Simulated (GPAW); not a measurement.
# Si: crystal density minus free atoms

Si in the cubic space group Fd3̄m, with a = 5.431 Å. Plotted is the PBE density from GPAW (a 700 eV cutoff and 8 × 8 × 8 k-points) minus the superposed densities of free spherical atoms, in a plane that holds the shortest Si–Si distance. Green marks more electrons than in the free atoms, pink fewer; grey discs hide the 0.65 Å about each nucleus in or near the plane.

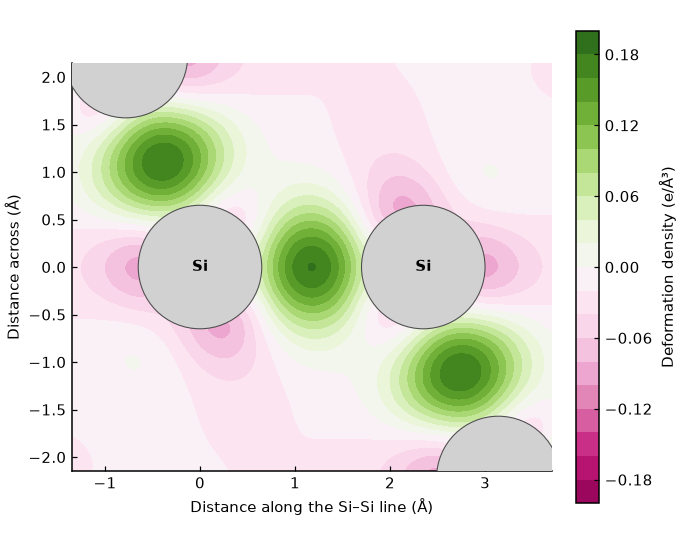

**Does electron density gather or thin out halfway between the two atoms?** It gathers: the map stands at 0.193 e/Å³ there.

**By how much does the density change from one colour step to the next?** By 0.02 e/Å³.

Such a ridge between two nuclei is what a covalent bond looks like: electrons are shared there.

Unless a measurement is named, the values are calculated.

The run (GPAW, SCF and density, PBE, Si, 2 atoms, k-mesh 8×8×8, cutoff 700 eV) took 5.5 s on 4 MPI ranks of Arm Neoverse V1, shared host.
